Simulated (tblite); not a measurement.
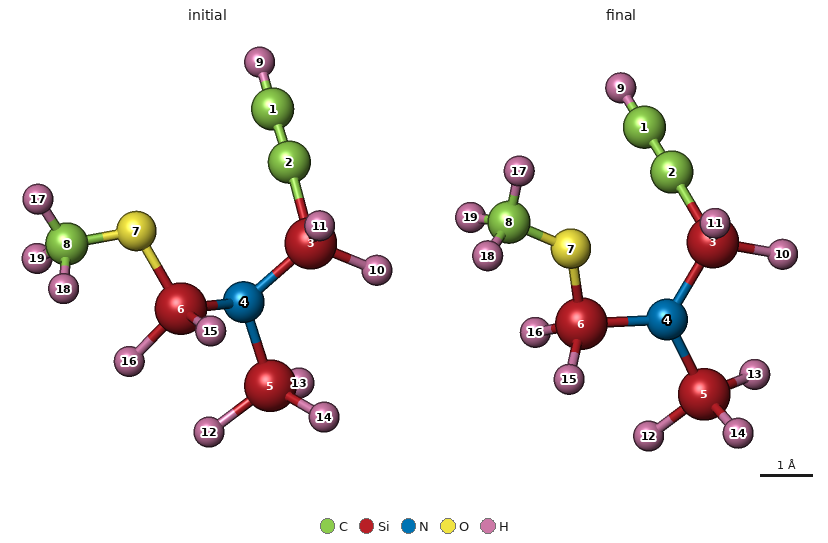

The structure of C3H11NOSi3 before (left) and after (right) a relaxation, at one scale.

The picture is a ball-and-stick view, seen at a tilt.

Level of theory: GFN2-xTB geometry optimisation, gas phase in tblite. 

> Summarise the run.

After 219 geometry steps the energy has fallen by 19.3 kcal/mol. The largest move after the best rigid fit is that of H15, 1.66 Å. Largest moves by element: H 1.66 Å, C 0.89 Å, Si 0.66 Å, O 0.52 Å, N 0.46 Å. Among the contacts that change: Si6–O7 1.736 → 1.619 Å, N4–Si5 1.775 → 1.735 Å, C8–H17 1.117 → 1.090 Å, Si5–H12 1.487 → 1.461 Å. Among the angles between lasting bonds that change: Si6–O7–C8 110.0° → 126.0°, N4–Si6–O7 110.5° → 101.5°, Si3–N4–Si5 115.3° → 123.5°. Groups turn about Si6–O7 by about 30°. Cost: 3.6 s on 1 thread of Arm Neoverse N1, on a shared host.
